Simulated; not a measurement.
# Geometry relaxation, with input and output: C$_{2}$H$_{3}$Cl$_{2}$Si

System: C$_{2}$H$_{3}$Cl$_{2}$Si, multiplicity 2, SMILES [CH]=C[SiH](Cl)Cl.
Method: UKS PBE0-D4/def2-SVP.

Figures and captions count atoms from 1; the log counts them from 0 in places.

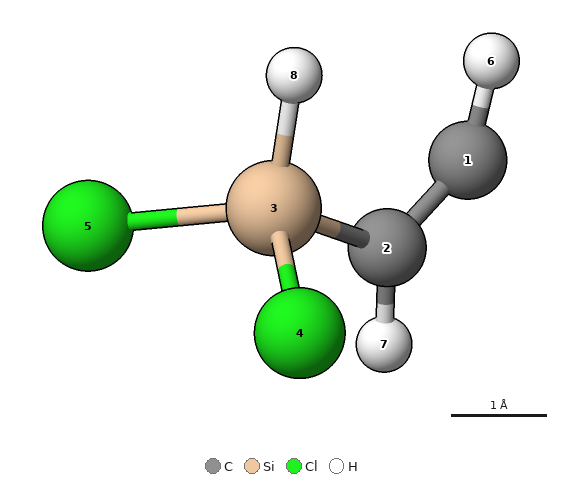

The structure as given in the input (ball-and-stick view, seen at a tilt; atoms are numbered from 1 in the order of the input). Bond lengths as drawn: Cl–Si 2.08 Å, C–C 1.32 Å, C–H 1.10 to 1.11 Å, C–Si 1.88 Å and H–Si 1.49 Å.

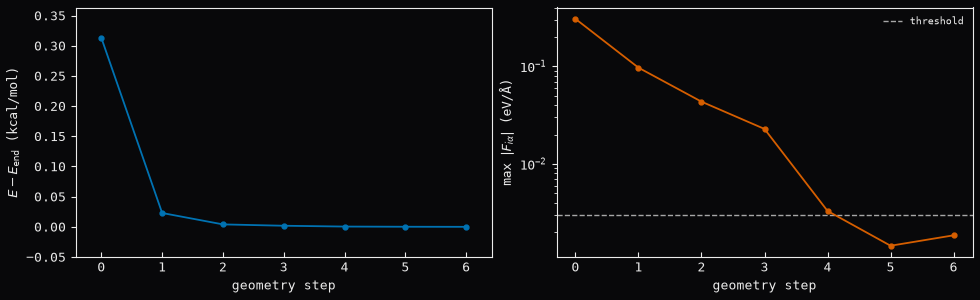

Progress of the relaxation, step by step (the first geometry is step 0 here and step 1 in the log).

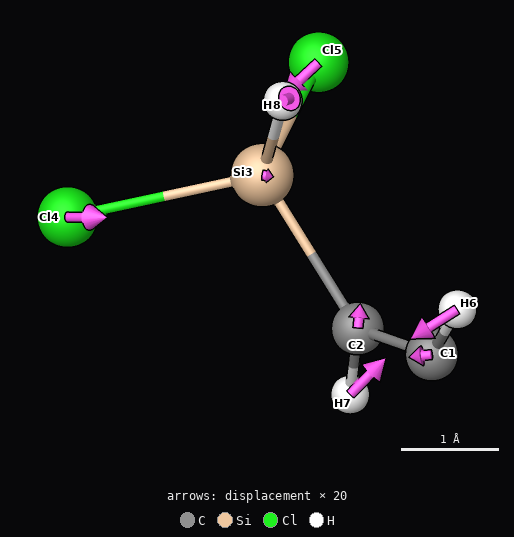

The starting structure with the displacements as pink arrows, magnified 20 times (ball-and-stick view, seen at a tilt). The two geometries are laid on each other by the best rigid fit. Over 6 geometry steps the energy falls by 0.31 kcal/mol. Largest force component: 0.31 eV/Å at the start, 0.0019 eV/Å at the end. The largest move after the best rigid fit is that of H6, 0.030 Å. Largest moves by element: H 0.030 Å, Cl 0.027 Å, C 0.014 Å, Si 0.006 Å. Distances before and after: Si3–Cl4 2.077 → 2.061 Å, C2–Si3 1.875 → 1.860 Å, Si3–H8 1.494 → 1.482 Å, C2–H7 1.109 → 1.101 Å. (Atoms are counted from 1 in the order of the input.)

These pictures come from the run below.

## Input file
```yaml
crystal:
  periodic: [false, false, false]
  atoms:
    - { symbol: C, position_ang: [0.860905, 0.475334, 1.528296] }
    - { symbol: C, position_ang: [0.962771, 0.140786, 0.255139] }
    - { symbol: Si, position_ang: [-0.593574, -0.235589, -0.720795] }
    - { symbol: Cl, position_ang: [-0.487681, -2.159474, -1.495797] }
    - { symbol: Cl, position_ang: [-0.773002, 1.102043, -2.299323] }
    - { symbol: H, position_ang: [0.061964, 0.61618, 2.271302] }
    - { symbol: H, position_ang: [1.941718, 0.075126, -0.261888] }
    - { symbol: H, position_ang: [-1.803351, -0.125594, 0.149556] }
magnetization:
  spin_polarized: true
  initial_magnetization: 1
basis:
  gaussian: { orbitals: def2-SVP }
hamiltonian:
  xc: pbe0
  dispersion: d4
output:
  forces: true
relax:
  f_tol: 0.003
  max_steps: 120
```

Launched with:
```bash
dft run input.yaml --threads 1 --pin off --max-ram 2560MiB --backend cpu --events-out ev --progress --plain --runs-dir out
```

## Log
```
The last accepted step is kept in [file] (removed where the run ends without a failure and the disk answers)
Engine: dft, aarch64-unknown-linux-gnu
Functional definition: PBE0
  parameter a = 0.25
  parameter kappa = 0.804
  parameter beta = 0.06672455060314922
  exchange = (1 - a)*pbe_x(kappa = kappa, mu = beta*pi^2/3) + a*exact_x
  correlation = pbe_c(beta = beta)
1016 factors; integrals over basis functions are off by at most 4.8e-4 eV
mean field evaluation 1: about -35016.4165 eV, gradient 2.4e1 eV
mean field evaluation 2: about -35015.6953 eV, gradient 2.7e1 eV
mean field evaluation 4: about -35019.8214 eV, gradient 8.3e-1 eV
mean field evaluation 8: about -35019.8453 eV, gradient 1.0e-1 eV
mean field evaluation 16: about -35019.8459 eV, gradient 1.3e-4 eV
mean field -35019.84587656 eV, -1286.9555986596 hartree, gradient 3.4e-5 eV, S^2 0.765574; 0 other end points of the search recorded, 0 dependent functions left out
the calculation of the forces begins
reference -35019.84589997 eV, -1286.9555995199 hartree; 32, 31 occupied and 65, 66 virtual orbitals, 1016 factors
relax step   1: F+E_penalty+E_count = -35020.05080600 eV  Δ(F+E_penalty+E_count) = +0.000e0 eV  max|allowed force component| = 3.076e-1 eV/Å  Δτ_max = 0.0000 Å  (33 SCF iters, accepted)
these checks for a lower state are left out or cut short: starts, cluster_reference, orbital_swaps, neighbouring_geometries, increment
1016 factors; integrals over basis functions are off by at most 4.7e-4 eV
mean field -35019.85748154 eV, -1286.9560251345 hartree, gradient 1.7e-5 eV, S^2 0.764880; 0 other end points of the search recorded, 0 dependent functions left out
the calculation of the forces begins
reference -35019.85750483 eV, -1286.9560259905 hartree; 32, 31 occupied and 65, 66 virtual orbitals, 1016 factors
relax step   2: F+E_penalty+E_count = -35020.06339680 eV  Δ(F+E_penalty+E_count) = -1.259e-2 eV  max|allowed force component| = 9.706e-2 eV/Å  Δτ_max = 0.0219 Å  (40 SCF iters, accepted)
these checks for a lower state are left out or cut short: starts, cluster_reference, orbital_swaps, neighbouring_geometries, increment
1016 factors; integrals over basis functions are off by at most 4.6e-4 eV
mean field evaluation 32: about -35019.8582 eV, gradient 2.3e-5 eV
mean field -35019.85819263 eV, -1286.9560512667 hartree, gradient 2.3e-5 eV, S^2 0.764804; 0 other end points of the search recorded, 0 dependent functions left out
the calculation of the forces begins
reference -35019.85821591 eV, -1286.9560521222 hartree; 32, 31 occupied and 65, 66 virtual orbitals, 1016 factors
relax step   3: F+E_penalty+E_count = -35020.06421575 eV  Δ(F+E_penalty+E_count) = -8.190e-4 eV  max|allowed force component| = 4.350e-2 eV/Å  Δτ_max = 0.0093 Å  (30 SCF iters, accepted)
these checks for a lower state are left out or cut short: starts, cluster_reference, orbital_swaps, neighbouring_geometries, increment
1016 factors; integrals over basis functions are off by at most 4.6e-4 eV
mean field -35019.85830649 eV, -1286.9560554510 hartree, gradient 2.0e-5 eV, S^2 0.764825; 0 other end points of the search recorded, 0 dependent functions left out
the calculation of the forces begins
reference -35019.85832977 eV, -1286.9560563066 hartree; 32, 31 occupied and 65, 66 virtual orbitals, 1016 factors
relax step   4: F+E_penalty+E_count = -35020.06431290 eV  Δ(F+E_penalty+E_count) = -9.714e-5 eV  max|allowed force component| = 2.283e-2 eV/Å  Δτ_max = 0.0029 Å  (30 SCF iters, accepted)
these checks for a lower state are left out or cut short: starts, cluster_reference, orbital_swaps, neighbouring_geometries, increment
1016 factors; integrals over basis functions are off by at most 4.7e-4 eV
mean field -35019.85838134 eV, -1286.9560582017 hartree, gradient 1.4e-5 eV, S^2 0.764862; 0 other end points of the search recorded, 0 dependent functions left out
the calculation of the forces begins
reference -35019.85840462 eV, -1286.9560590573 hartree; 32, 31 occupied and 65, 66 virtual orbitals, 1016 factors
relax step   5: F+E_penalty+E_count = -35020.06437153 eV  Δ(F+E_penalty+E_count) = -5.863e-5 eV  max|allowed force component| = 3.293e-3 eV/Å  Δτ_max = 0.0079 Å  (31 SCF iters, accepted)
these checks for a lower state are left out or cut short: starts, cluster_reference, orbital_swaps, neighbouring_geometries, increment
1016 factors; integrals over basis functions are off by at most 4.7e-4 eV
mean field -35019.85840333 eV, -1286.9560590097 hartree, gradient 1.6e-5 eV, S^2 0.764863; 0 other end points of the search recorded, 0 dependent functions left out
the calculation of the forces begins
reference -35019.85842661 eV, -1286.9560598653 hartree; 32, 31 occupied and 65, 66 virtual orbitals, 1016 factors
relax step   6: F+E_penalty+E_count = -35020.06438504 eV  Δ(F+E_penalty+E_count) = -1.352e-5 eV  max|allowed force component| = 1.448e-3 eV/Å  Δτ_max = 0.0051 Å  (29 SCF iters, accepted)
these checks for a lower state are left out or cut short: starts, cluster_reference, orbital_swaps, neighbouring_geometries, increment
1016 factors; integrals over basis functions are off by at most 4.7e-4 eV
mean field -35019.85841237 eV, -1286.9560593421 hartree, gradient 2.5e-5 eV, S^2 0.764865; 0 other end points of the search recorded, 0 dependent functions left out
the calculation of the forces begins
reference -35019.85843565 eV, -1286.9560601977 hartree; 32, 31 occupied and 65, 66 virtual orbitals, 1016 factors
relax step   7: F+E_penalty+E_count = -35020.06439118 eV  Δ(F+E_penalty+E_count) = -6.134e-6 eV  max|allowed force component| = 1.852e-3 eV/Å  Δτ_max = 0.0069 Å  (28 SCF iters, accepted)
1016 factors; integrals over basis functions are off by at most 4.7e-4 eV
mean field evaluation 64: about -35019.8557 eV, gradient 2.4e-1 eV
mean field -35019.85841237 eV, -1286.9560593421 hartree, gradient 2.5e-5 eV, S^2 0.764865; 1 other end points of the search recorded, 0 dependent functions left out
the calculation of the forces begins
reference -35019.85843565 eV, -1286.9560601977 hartree; 32, 31 occupied and 65, 66 virtual orbitals, 1016 factors
Total energy: -35020.06441446 eV, -1286.9636297791 hartree
Atom 0 at     0.861361     0.464276     1.521544 Å, force     0.001114    -0.000004    -0.000765 eV/Å
Atom 1 at     0.951630     0.146667     0.249977 Å, force    -0.000533    -0.000530     0.001852 eV/Å
Atom 2 at    -0.592235    -0.230522    -0.717072 Å, force     0.000373     0.000375    -0.000622 eV/Å
Atom 3 at    -0.491041    -2.144518    -1.473889 Å, force    -0.000392     0.000499     0.000825 eV/Å
Atom 4 at    -0.761279     1.078657    -2.299408 Å, force    -0.000329     0.000060     0.000305 eV/Å
Atom 5 at     0.072134     0.588472     2.266122 Å, force    -0.001249     0.000184     0.000805 eV/Å
Atom 6 at     1.926361     0.098166    -0.258886 Å, force     0.000328     0.000004    -0.001451 eV/Å
Atom 7 at    -1.797181    -0.112386     0.138103 Å, force     0.000686    -0.000587    -0.000950 eV/Å
Dipole moment:    -0.004588     0.083198     0.326728 e Å
```

## Trajectory as extended XYZ (Å, eV, eV/Å), 7 frames, from step=1 to step=7
```
8
Properties=species:S:1:pos:R:3:forces:R:3 step=1 energy=-35020.05081
C     0.8609    0.4753    1.5283   -0.1001  -0.0749  -0.2541
C     0.9628    0.1408    0.2551   -0.0780   0.0237   0.1085
Si   -0.5936   -0.2356   -0.7208    0.0363  -0.0010  -0.0224
Cl   -0.4877   -2.1595   -1.4958   -0.0177   0.3076   0.1045
Cl   -0.7730    1.1020   -2.2993    0.0285  -0.2236   0.2311
H     0.0620    0.6162    2.2713    0.1944  -0.0447  -0.2086
H     1.9417    0.0751   -0.2619   -0.2348   0.0340   0.1890
H    -1.8034   -0.1256    0.1496    0.1713  -0.0211  -0.1480
8
Properties=species:S:1:pos:R:3:forces:R:3 step=2 energy=-35020.06340
C     0.8611    0.4733    1.5219   -0.0042  -0.0042  -0.0013
C     0.9589    0.1409    0.2542   -0.0971  -0.0181  -0.0491
Si   -0.5928   -0.2333   -0.7142    0.0583   0.0174   0.0472
Cl   -0.4880   -2.1379   -1.4926    0.0026  -0.0188   0.0136
Cl   -0.7690    1.0829   -2.2895    0.0000   0.0208   0.0027
H     0.0666    0.6108    2.2610    0.0427  -0.0095  -0.0468
H     1.9338    0.0779   -0.2567   -0.0513   0.0112   0.0505
H    -1.8007   -0.1256    0.1425    0.0489   0.0011  -0.0168
8
Properties=species:S:1:pos:R:3:forces:R:3 step=3 energy=-35020.06422
C     0.8587    0.4709    1.5190    0.0229   0.0067   0.0152
C     0.9542    0.1408    0.2515   -0.0435  -0.0164  -0.0422
Si   -0.5912   -0.2336   -0.7168    0.0218   0.0123   0.0329
Cl   -0.4862   -2.1423   -1.4846   -0.0015  -0.0043  -0.0086
Cl   -0.7672    1.0890   -2.2866   -0.0016  -0.0018  -0.0123
H     0.0662    0.6079    2.2575   -0.0069  -0.0013   0.0058
H     1.9282    0.0795   -0.2567    0.0169   0.0058   0.0114
H    -1.7931   -0.1234    0.1432   -0.0082  -0.0010  -0.0021
8
Properties=species:S:1:pos:R:3:forces:R:3 step=4 energy=-35020.06431
C     0.8596    0.4709    1.5194    0.0148   0.0013   0.0096
C     0.9537    0.1407    0.2516   -0.0228  -0.0027  -0.0216
Si   -0.5911   -0.2331   -0.7159    0.0046   0.0017   0.0049
Cl   -0.4869   -2.1417   -1.4853   -0.0004  -0.0022  -0.0013
Cl   -0.7669    1.0869   -2.2885    0.0007  -0.0004  -0.0027
H     0.0677    0.6066    2.2590   -0.0038  -0.0005   0.0034
H     1.9282    0.0813   -0.2561    0.0099   0.0025   0.0072
H    -1.7945   -0.1228    0.1422   -0.0030   0.0004   0.0004
8
Properties=species:S:1:pos:R:3:forces:R:3 step=5 energy=-35020.06437
C     0.8607    0.4679    1.5204   -0.0020   0.0016  -0.0007
C     0.9525    0.1434    0.2506    0.0001  -0.0018   0.0027
Si   -0.5917   -0.2321   -0.7164    0.0020   0.0018  -0.0018
Cl   -0.4888   -2.1429   -1.4809   -0.0001  -0.0002   0.0007
Cl   -0.7648    1.0834   -2.2930   -0.0002  -0.0001  -0.0017
H     0.0696    0.5994    2.2618    0.0033  -0.0019  -0.0006
H     1.9279    0.0883   -0.2565   -0.0012   0.0009   0.0006
H    -1.7957   -0.1186    0.1405   -0.0019  -0.0001   0.0007
8
Properties=species:S:1:pos:R:3:forces:R:3 step=6 energy=-35020.06438
C     0.8610    0.4665    1.5208   -0.0002  -0.0004  -0.0006
C     0.9522    0.1446    0.2504   -0.0004   0.0006   0.0014
Si   -0.5919   -0.2314   -0.7167    0.0000   0.0001  -0.0007
Cl   -0.4898   -2.1436   -1.4779    0.0001   0.0000   0.0004
Cl   -0.7635    1.0814   -2.2958    0.0003  -0.0003  -0.0002
H     0.0706    0.5948    2.2636    0.0007  -0.0003   0.0005
H     1.9273    0.0925   -0.2574   -0.0002   0.0002  -0.0006
H    -1.7963   -0.1161    0.1395   -0.0003   0.0002  -0.0001
8
Properties=species:S:1:pos:R:3:forces:R:3 step=7 energy=-35020.06439
C     0.8614    0.4643    1.5215    0.0011   0.0000  -0.0008
C     0.9516    0.1467    0.2500   -0.0005  -0.0005   0.0019
Si   -0.5922   -0.2305   -0.7171    0.0004   0.0004  -0.0006
Cl   -0.4910   -2.1445   -1.4739   -0.0004   0.0005   0.0008
Cl   -0.7613    1.0787   -2.2994   -0.0003   0.0001   0.0003
H     0.0721    0.5885    2.2661   -0.0012   0.0002   0.0008
H     1.9264    0.0982   -0.2589    0.0003   0.0000  -0.0015
H    -1.7972   -0.1124    0.1381    0.0007  -0.0006  -0.0009
```

## Results in brief

```csv
quantity,value
outcome,converged
total energy,−35020.0644 eV
mean-field energy,−35019.8584 eV
⟨S²⟩,0.765
largest force (length of the vector) at the end,0.002 eV/Å
hardware,"1 thread of Arm Neoverse V2, 112 GiB of memory available, shared host"
wall time,62 s
peak memory,0.3 GiB
```
